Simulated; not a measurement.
# Run report: CmAs, band-structure calculation

System: CmAs (2 atoms in the cell).
Method: DFT PBE, spin-orbit coupling, plane waves, PAW.

Figures and captions count atoms from 1; the log counts them from 0 in places.

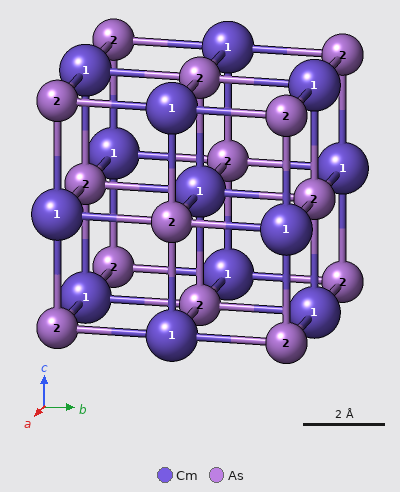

Figure 1. The input geometry (ball-and-stick view of the cell 4 times as large as that of the calculation, set on its symmetry axes, seen slightly off an axis; atoms are numbered from 1 in the order of the input). Near neighbours in the crystal (not all of them lie inside the picture): Cm has 6 As at 2.95 Å; As has 6 Cm at 2.95 Å.

Input:
```yaml
crystal:
  lattice:
    - [0.0, 2.9461277357, 2.9461277357]
    - [2.9461277357, 0.0, 2.9461277357]
    - [2.9461277357, 2.9461277357, 0.0]
  atoms:
    - { symbol: Cm, position: [0.5, 0.5, 0.5], spin: 6.41, spin_axis: [0.0, 0.0, 1.0] }
    - { symbol: As, position: [0.0, 0.0, 0.0] }
basis:
  ecutwfc: 420
  ecutrho_ratio: 4
kpoints:
  mp_grid: { grid: [10, 10, 10] }
  band_path:
    path:
      - [[0.0, 0.0, 0.0], [0.5, 0.0, 0.5], [0.625, 0.25, 0.625]]
      - [[0.375, 0.375, 0.75], [0.0, 0.0, 0.0], [0.5, 0.5, 0.5], [0.5, 0.25, 0.75], [0.5, 0.0, 0.5]]
    npoints: 10
hamiltonian:
  xc: pbe
scf:
  occupations: { method: gaussian, width: 0.05 }
  lower_state_search: "off"
  n_extra_bands: 29
output:
  forces: true
  stress: true
  eigenvalues: true
  populations: true
  hubbard: { sites: [{ species: Cm, l: f }] }
  dos: { projected: true, de: 0.02, nscf_kmesh: { grid: [15, 15, 15] } }
  bader: false
  write_density: true
  write_potential: true
  elf: true
  volumetric_format: npy
magnetization:
  noncollinear: true
  spin_orbit: true
checkpoint:
  read: start.run
  write: ck
  compress: false
  write_wavefunctions: false
  write_every: 100000
```

Launched with:
```bash
dft run input.yaml --threads 4 --pin off --max-ram 8192MiB --backend cpu --events-out ev --progress --plain --runs-dir out
```

Log:
```
Warning: output.stress: scf.convergence.dr2_threshold = 1e-7 eV (the SCF's general default) is looser than the 2e-10 eV advised for a printed stress (1e-10 eV for each atom of the cell: 2). What an SCF threshold leaves in a stress goes as its square root, and in the free energy as the threshold itself, and one threshold admits the most on a small cell: of the crystals measured, under no hybrid functional and no lock of the moments, on runs that ended without the residual-converged pass, on stresses that held no estimate of that error, the worst erred by over 100 MPa in a component at 1e-7 eV an atom and by under 5 at 1e-10. Set scf.convergence.dr2_threshold to 2e-10 eV or tighter. The threshold is an SCF's pass mark: one that does not reach it within its budget of iterations ends unconverged, or closes short of it on a stop that the run arms, and scf.convergence.dr2_threshold's page says what that costs each kind of run
Cm: projections on atomic orbitals take those of the free atom [Xe 4f14 5d10] 5f7 6s2 6p6 6d1 7s2, of charge +0.00 (hamiltonian.pseudopotentials.projection_atoms); the dataset's partial waves leave at most 2.6e-5 of an orbital's norm unspanned inside its sphere
scf.n_extra_bands = 29 over 33 filled bands (N_el = 33.0): the run solves 62 bands
Engine: dft, aarch64-unknown-linux-gnu
Pseudopotentials: kind: paw_fr
Pseudopotential: Cm, paw_fr, valence charge 18, recommended cutoff 420 eV (normal), Cm.paw#standard-fr
Pseudopotential: As, paw_fr, valence charge 15, recommended cutoff 420 eV (normal), As.paw#standard-fr
Functional definition: PBE
  parameter kappa = 0.804
  parameter beta = 0.06672455060314922
  exchange = pbe_x(kappa = kappa, mu = beta*pi^2/3)
  correlation = pbe_c(beta = beta)
Crystal: 2 atoms, lattice volume = 51.143 Å³
Basis set: ecut = 420 eV, 965 PW (Γ), exchange–correlation on 60×60×60 points (8 copies of the dense FFT grid, shifted against one another)
Bands: 62, of which v1, the nominal top of the filled ones, is band 33 counted from 1 (32 counted from 0)
Symmetry: 8 space group operations + 8 with time reversal
Magnetic group: BNS 139.537 (UNI 1197), of the structure as read, at distance tolerance 3.7e-5 Å
k-points: 102 of 1000 (time reversal used)
Projection manifold: j_resolved (fully-relativistic pseudo-atomic orbitals)
Non-local potential: Cm, projectors of the file, l = 0: 3, l = 1: 4, l = 2: 4, l = 3: 6
Non-local potential: As, projectors of the file, l = 0: 2, l = 1: 4, l = 2: 6, l = 3: 2
PAW form: soft (Blöchl's): semilocal exchange-correlation on the pseudo side does not see the compensation charge
PAW one-centre angular grid: Cm, 590 points (default); XC on 64 Gauss nodes
PAW one-centre angular grid: As, 590 points (default); XC on 64 Gauss nodes
Initial density: read from a saved state, or passed on in memory by an earlier SCF of this step, an earlier step, the calling program or the single point that the run made first
Stability of the state it starts from, as read at its close in the noncollinear treatment: not read negative (Ritz values of 1 − χ₀K, real part plus size of imaginary part, from 0.83 to 0.92, by the mixing steps of its first SCF, on fewer bands, under the symmetry group of the SCF that read it)
Starting moments: Σ|m| = 6.41 μB on 1 of 2 sites; this step starts from the density that it was given
Initial wavefunctions: pseudopotential atomic-orbital guess
Functional: x = pbe(κ = 0.804, μ = 0.2195149727645171), c = pbe(β = 0.06672455060314922)
iter 1 solved again at ethr=3.00e-7 eV; its pass at ethr=3.10e-3 eV (dr2=9.91e-5 eV) is discarded
SCF iter   1: F=—  HF=-21165.662387 eV  |F-HF|=—  |Δ(HF+E_count)|=         —  Δρ=3.43e-6  dr2=7.90e-9  dr2_m=2.97e-10  ethr=3.00e-7  |M|=6.63e0 ∫|m|=6.82e0 μB  |m|>n=0.0e0 m-floor=0.0e0 τ_xc=9.4e-3 mc-row=0.0e0  β_m=0.30  ⟨swp⟩=4.3  Hψ=45770  notcnv=0
eigensolver tolerance schedule: the retry pair's looser diagonalisation over-reported the residual by 12543.00 of it (diagonalisation noise at an unbounded share of the residual, at the tolerance the schedule requests for it); recorded, not acted on — ethr = c·dr2/N_el stays at c = 1.0e-1
preconditioner: auto → Kerker (q_TF=auto, 2.536 Å⁻¹)  [metal: Δε(μ)=0.048 eV  Ē_g=12.913 eV  σ=0.050 eV  W_gap=0.49  n_scr=14 (ndim 8)  ℏωp=22.6 eV  f_vac=0.000  D(μ)=0.34/eV (n_scr^D=0)]
spin=Noncollinear: Kerker preconditioning applied to the charge; magnetization (m_x, m_y, m_z) channels mix plain (no charge-response kernel on spin).
SCF iter   2: F=-21165.662387 eV  HF=-21165.662387 eV  |F-HF|=5.28e-10  |Δ(HF+E_count)|=   7.81e-9  Δρ=2.20e-6  dr2=3.99e-9  dr2_m=1.95e-10  ethr=2.39e-11  |M|=6.63e0 ∫|m|=6.82e0 μB  |m|>n=0.0e0 m-floor=0.0e0 τ_xc=9.4e-3 mc-row=0.0e0  ⟨swp⟩=12.3  Hψ=34837  notcnv=0
SCF 1 converged in 2 iterations: F = -21165.662387 eV  dr2 = 3.99e-9
  greatest PAW one-centre occupation: 0.999 electrons in one spin orbital (limit 2), on the As atom at site 1 (counted from 0), in its partial waves of l = 2
NSCF: frozen V_eff on 62 k-points
NSCF: frozen V_eff on 288 k-points
SCF converged after 2 iterations
Magnetization: |M| = 6.6273 μB,  M = (+0.0000, +0.0000, +6.6273) μB
Absolute magnetization: 6.8195 μB (∫|m|, with the PAW one-centre terms)
  site 0: m = (-0.0000, -0.0000, +6.3694) μB, |m| = 6.3694 μB  (R = 1.22 Å)
  site 1: m = (+0.0000, -0.0000, -0.0902) μB, |m| = 0.0902 μB  (R = 1.22 Å)
Free energy (F): -21165.662387 eV
Harris-Foulkes:  -21165.662387 eV  (|F-HF|=5.28e-10)
Internal energy: -21165.661963 eV  (E = F + TS)
E sigma→0 (E₀):  -21165.662175 eV
Entropy (-TS):   -0.000424 eV (-0.212 meV/atom)
Fermi energy:    13.336053 eV
--- Per-component energies (eV) ---
  E_band       = -190.006717
  E_kinetic    = 461.736117
  E_local      = -3427.222550  (includes V_loc(G=0)·N_el)
  E_nonlocal   = 102.162055
  E_hartree    = 1594.358152
  E_xc         = -255.802737
  E_vxc        = -272.471390  (∫ρ·V_xc dr)
  E_paw        = -15846.187587  (= ΣΔE_a)
  E_vpaw       = -242.924881  (= ΣTr[D̂ρ^β])
  E_aug_tail   = 0.000007  (compensation charges beyond the density's cutoff)
  E_ewald      = -3794.705420
  E_smearing   = -0.000424  (= −TS)
  E_closure    = -0.000000  (closes the sum)
  Σ components = -21165.662387   (vs F -21165.662387, Δ=0.00e0)
--- Forces (eV/Å), atoms counted from 1 ---
  atom   1  Cm     0.00000000     0.00000000     0.00000000
  atom   2  As    -0.00000000    -0.00000000     0.00000000
  max |Σ_I F_I| component: 4.34e-19 eV/Å
--- Stress (GPa, compression-positive) ---
       -0.001786       0.000000       0.000000
        0.000000      -0.001786       0.000000
       -0.000000       0.000000      -0.014158
  P = ⅓ Tr σ = -0.0059 GPa (-0.059 kbar)
--- Band table (eV; the first three rows and the last of 102) ---
  k-point 0: bands = ["-38.1357", "-34.5878", "-21.8428", "-21.8396", "-21.8367", "-21.8329", "-21.1211", "-21.1155", "-21.1129", "-21.1124", "-21.1028", "-21.1012", "-16.5410", "-15.5994", "-5.4523", "-4.4577", "-3.7569", "-2.9953", "1.9815", "2.0329", "9.8360", "10.1220", "10.1726", "10.2214", "10.7378", "11.0052", "11.0534", "12.2648", "12.3885", "12.4738", "13.9420", "14.1154", "14.1866", "14.2595", "14.2988", "14.3132", "14.4240", "14.4896", "14.7921", "14.8906", "14.8925", "15.1737", "15.1893", "15.4204", "15.4610", "15.7603", "15.9277", "15.9409", "16.1542", "16.2707", "16.2847", "16.3148", "21.0326", "21.7711", "26.7644", "27.0562", "28.4364", "28.5733", "28.7305", "29.3456", "29.6687", "29.8077"]
  k-point 1: bands = ["-38.1351", "-34.5870", "-21.8428", "-21.8397", "-21.8367", "-21.8329", "-21.1211", "-21.1155", "-21.1130", "-21.1125", "-21.1028", "-21.1012", "-16.5442", "-15.6030", "-5.4750", "-4.4841", "-3.7878", "-3.0298", "2.1275", "2.1931", "9.8266", "10.1004", "10.1686", "10.2225", "10.7211", "10.9949", "11.0205", "11.8977", "12.1730", "12.2971", "13.0588", "13.3822", "13.4588", "13.9612", "14.3424", "14.4530", "14.4886", "14.6173", "14.6842", "14.8259", "14.9540", "15.0865", "15.2557", "15.6049", "15.7116", "15.9102", "16.3003", "16.3607", "16.7887", "17.2660", "17.2877", "17.3382", "21.4438", "22.1840", "25.6446", "26.0309", "27.6444", "27.8920", "28.2281", "28.4829", "29.1781", "29.4522"]
  k-point 2: bands = ["-38.1336", "-34.5850", "-21.8428", "-21.8397", "-21.8367", "-21.8329", "-21.1213", "-21.1157", "-21.1131", "-21.1127", "-21.1029", "-21.1011", "-16.5526", "-15.6125", "-5.5351", "-4.5499", "-3.8697", "-3.1051", "2.5256", "2.6205", "9.7244", "10.0250", "10.1951", "10.2283", "10.6752", "10.8261", "10.9087", "11.0623", "11.7228", "11.9211", "11.9709", "12.4417", "12.5417", "13.8833", "14.1432", "14.3304", "14.6007", "14.7387", "14.8164", "14.9270", "15.0705", "15.0947", "15.1562", "16.0858", "16.1897", "16.2350", "17.7468", "17.8554", "18.3306", "18.6816", "18.7348", "18.8751", "22.3782", "23.2232", "24.0061", "24.4571", "25.7571", "25.9069", "26.4806", "26.7814", "29.1379", "29.4301"]
  k-point 101: bands = ["-38.1277", "-34.5770", "-21.8425", "-21.8386", "-21.8355", "-21.8326", "-21.1209", "-21.1142", "-21.1119", "-21.1114", "-21.1027", "-21.1003", "-16.5841", "-15.6597", "-5.6186", "-4.8115", "-4.1881", "-3.2178", "2.9054", "2.9329", "9.8638", "10.2472", "10.3584", "10.5573", "10.6039", "10.6900", "10.7770", "11.0153", "11.2180", "12.0756", "12.2445", "12.4060", "12.9943", "13.1706", "13.4431", "14.1116", "14.2934", "14.3847", "14.5802", "14.8249", "15.0322", "15.7141", "16.2078", "16.5972", "16.9984", "17.6389", "17.9164", "18.4989", "18.8310", "19.8316", "19.9043", "20.4280", "23.3339", "23.7581", "25.8887", "26.4931", "26.7730", "26.8013", "26.8053", "26.8292", "26.8388", "27.2017"]
--- Löwdin populations: 2 sites ---
  site symbol       q [e]
     0     Cm     17.7337
     1     As     15.2253
  spilling = 0.001241 (of n_electrons = 33.000000)
--- Occupation matrices: 1 shell (Löwdin-built; ε = 2.00e-2, provisional) ---
  Cm0 f_5F: site group Oh (m-3m)
  Cm0 f_5F spinor Tr n = 7.1307  λ = 0.003 0.016 0.017 0.018 0.038 0.042 0.054 0.985 0.988 0.989 0.993 0.994 0.994 0.998  [4× xyz 0.25 (T2u 0.72) G3/2u(0.53) | 3× z3 0.33 (T1u 0.96) G3/2u(0.58) | 7× x(x2-3y2) 0.14 (T2u 0.43) G3/2u(0.59)]
  Tr n, λ and their labels are of the run-group-symmetrised matrices; stabiliser: 16 of 96 elements of G0×{1,Θ} (closed), max defect 3.7e-15 at τ = 4.2e-3
```

File populations.tsv:
```
# site	symbol	l	j	q
# orbitals = lowdin
# n_electrons = 33.000000
# spilling = 0.001241
# projection_atom_Cm: [Xe 4f14 5d10] 5f7 6s2 6p6 6d1 7s2
0	Cm	0_6S	0.5	1.967419
0	Cm	0_7S	0.5	0.456738
0	Cm	1_6P	0.5	1.995307
0	Cm	1_6P	1.5	3.976001
0	Cm	2_6D	1.5	0.928273
0	Cm	2_6D	2.5	1.279218
0	Cm	3_5F	2.5	3.902819
0	Cm	3_5F	3.5	3.227915
1	As	0_4S	0.5	1.505438
1	As	1_4P	0.5	1.279632
1	As	1_4P	1.5	2.443728
1	As	2_3D	1.5	3.998605
1	As	2_3D	2.5	5.997942
```

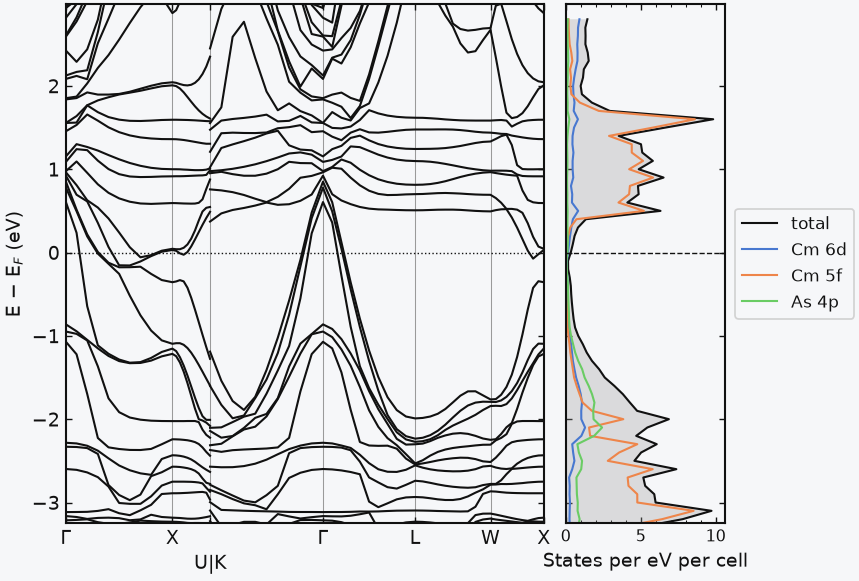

Figure 2. Band structure along Γ–X–U|K–Γ–L–W–X and density of states (projected on Löwdin-orthogonalised atomic shells), with energies from the Fermi level. Bands cross the Fermi level: a metal at this level of theory.

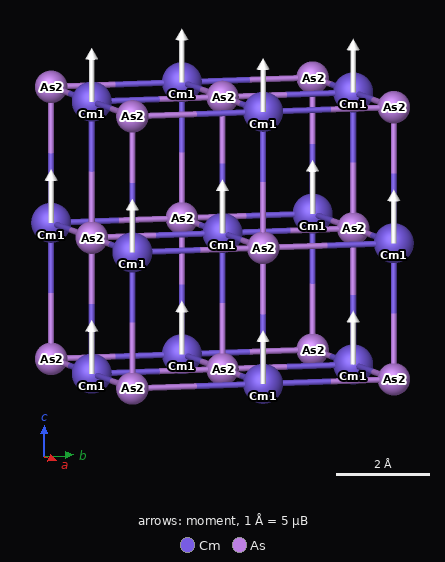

Figure 3. Magnetic moments of the sites as white arrows (ball-and-stick view of the cell 4 times as large as that of the calculation, set on its symmetry axes, seen slightly off an axis; atoms are numbered from 1 in the order of the input); small moments hardly show. Site moments: Cm1 (5.83 μB). They are counted near the atoms and needn't add up to the moment of the cell.

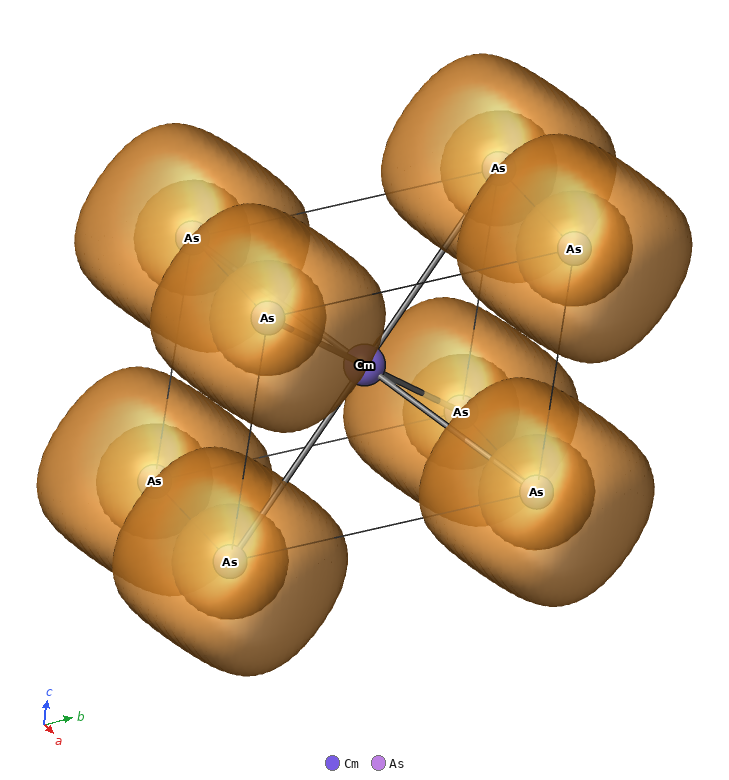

Figure 4. Isosurface of the electron localisation function at 0.6 (orange), seen slightly off an axis. Core shells and regions of very low density are left out. Sticks mark near contacts. The outline is the calculation cell. Along the contacts the grid gives the following. Cm–As (2.95 Å): the ELF peaks at about 0.70 in the valence shell of As, 1.0 Å from its nucleus, and drops to about 0.20 between the two atoms; no shared pair; the contact is polar. The fields are those of the smooth PAW valence density.

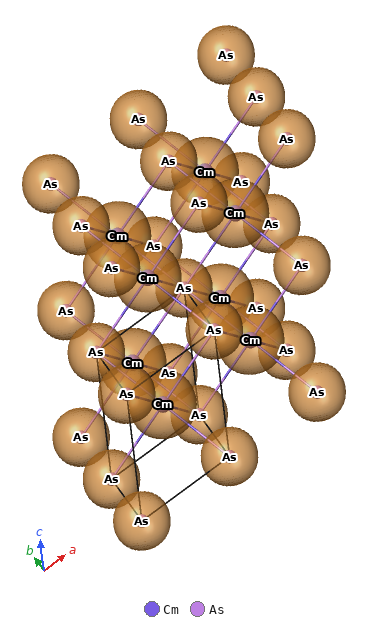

Figure 5. Isosurface of the valence charge density (pseudo) at 0.6 e/Å³ (orange), seen slightly off an axis. Sticks mark near contacts. The outline is the calculation cell. At this value the density breaks into separate islands; it holds about 75 % of the electrons treated as valence (semicore included). It is pinched off along the Cm–As (2.95 Å) contacts. On the grid the lowest density along these lines, outside the cores, is 0.28 e/Å³ (Cm–As, 2.95 Å).

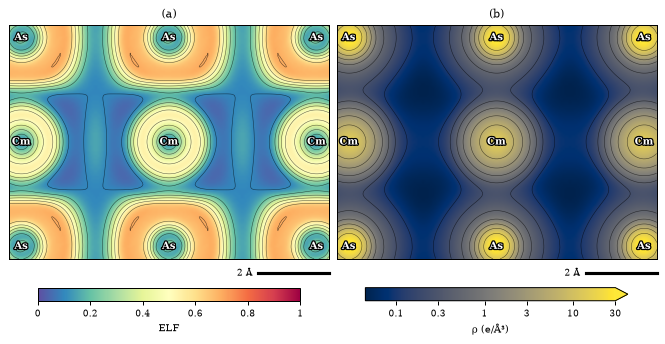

Figure 6. (a) electron localisation function; (b) valence pseudo-density on the (011̄) plane of the calculation cell. Cm–As (2.95 Å): ρ at the midpoint is about 0.28 e/Å³; the ELF peaks at about 0.70 in the valence shell of As, 1.0 Å from its nucleus, and drops to about 0.20 between the two atoms (no shared pair; the contact is polar). Away from the nuclei the density in this plane falls to 0.05 e/Å³ at its lowest. The strong features right at Cm lie inside the PAW spheres (semicore, d or f shells) and say nothing about bonding.

Results in brief:

```json
{"quantity": "outcome", "value": "converged"}
{"quantity": "space group (tolerance 0.01 Å)", "value": "Fm-3m (225)"}
{"quantity": "electrons treated", "value": "33"}
{"quantity": "free energy", "value": "−21165.6624 eV"}
{"quantity": "Fermi energy", "value": "13.336 eV"}
{"quantity": "gap on the k-point mesh", "value": "none (metallic)"}
{"quantity": "net moment of the cell", "value": "6.63 μB"}
{"quantity": "integrated absolute moment", "value": "6.82 μB"}
{"quantity": "pressure", "value": "−0.01 GPa"}
{"quantity": "largest force (length of the vector)", "value": "under 0.001 eV/Å"}
{"quantity": "hardware", "value": "4 threads of Arm Neoverse V1, 24 GiB of memory available, shared host"}
{"quantity": "wall time", "value": "87 s (CPU time 5.7 min)"}
{"quantity": "peak memory", "value": "1.3 GiB"}
```

Remarks:

The electronic state found may not be the lowest one. Warnings of the run: the SCF threshold is looser than advised for the printed stress.
